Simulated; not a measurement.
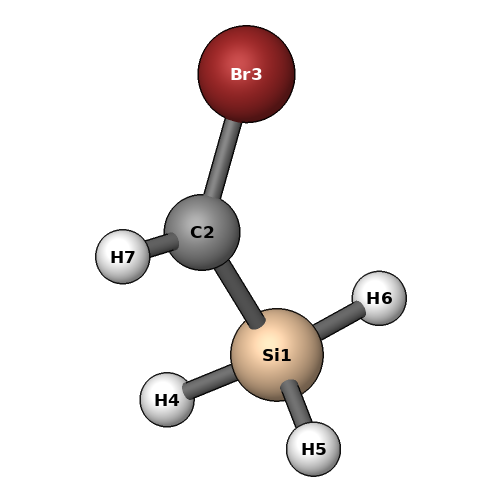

The questions are on Mulliken charges. Charge +1, singlet. The computed structure is the end point of a PBE-D4/def2-SVP optimisation. No frequency run is at hand to confirm it as a minimum. Properties computed with RKS PBE-D4/def2-SVP.

Which atom carries the highest charge (most positive or least negative)?

Answer. Br3 (0.41 e).

And the lowest?

Answer. C2 (−0.16 e).

List the Mulliken charges.

```csv
atom,value (e)
Si1,0.39
C2,−0.16
Br3,0.41
H4,0.06
H5,0.06
H6,0.04
H7,0.20
```

Mulliken values depend strongly on the basis set and can even reverse the polarity of a bond.

The run behind this (7 atoms in its input) took 13 s on 2 threads of Arm Neoverse V2. The host was shared, so the time is rough. The program was a development build.
